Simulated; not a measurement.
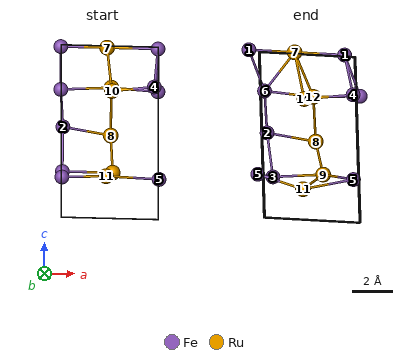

The structure of crystalline FeRu (a generated structure, set up in P1) (coarse preliminary run) before (left) and after (right) a relaxation, at one scale.

A ball-and-stick model of the cell of the calculation, seen along the b axis.

Level of theory: DFT PBE, scalar-relativistic, plane waves, PAW. Settings: plane-wave cutoff 420 eV; k-point mesh 4 × 4 × 4; occupations gaussian; smearing width 0.2 eV; collinear spin; cell and atoms relaxed; force threshold 0.025 eV/Å; at most 60 steps.

**Summarise the run.**

The run was cut off at its time limit before the relaxation converged, so the last structure is only a point on the way. After 4 geometry steps the energy has fallen by 7.407 eV per cell of the calculation. Largest force component: 5.5 eV/Å at the start, 1.7 eV/Å at the end. Pressure: 4.73 GPa at the start and −2.78 GPa at the end. The largest moves relative to the cell, 0.65 Å, are those of Ru7 and Ru9. Ru7 goes roughly along [−3 3 1]. Largest moves by element: Ru 0.65 Å, Fe 0.54 Å. The volume changes by −9.1 %, with a 4.888 → 4.817 Å (−1.4 %), b 4.984 → 4.803 Å (−3.6 %), c 8.670 → 8.330 Å (−3.9 %), α 90.3° → 91.1°, β 91.4° → 94.9°, γ 89.4° → 91.1°. Some distances before and after: Fe3–Ru7 3.535 → 2.565 Å, Fe6–Ru7 3.402 → 2.562 Å, Fe5–Ru9 3.311 → 2.507 Å, Fe1–Ru9 3.554 → 2.769 Å. New bonds form: Fe3–Ru11 (3.09 → 2.55 Å), Fe3–Ru7 (3.54 → 2.57 Å), Fe5–Ru9 (3.31 → 2.51 Å), Fe6–Ru7 (3.40 → 2.56 Å). Bond angles that change, for instance: Ru7–Ru9–Ru8 168.1° → 125.3°, Ru11–Ru9–Ru11 162.7° → 123.5°, Ru7–Ru9–Ru11 108.5° → 70.3°. The space group stays P1 (No. 1). The run took 9.3 min on 4 threads of Intel(R) Xeon(R) Platinum 8259CL CPU @ 2.50GHz (Skylake/Cascade Lake), on a shared host, peak memory 1.8 GiB.
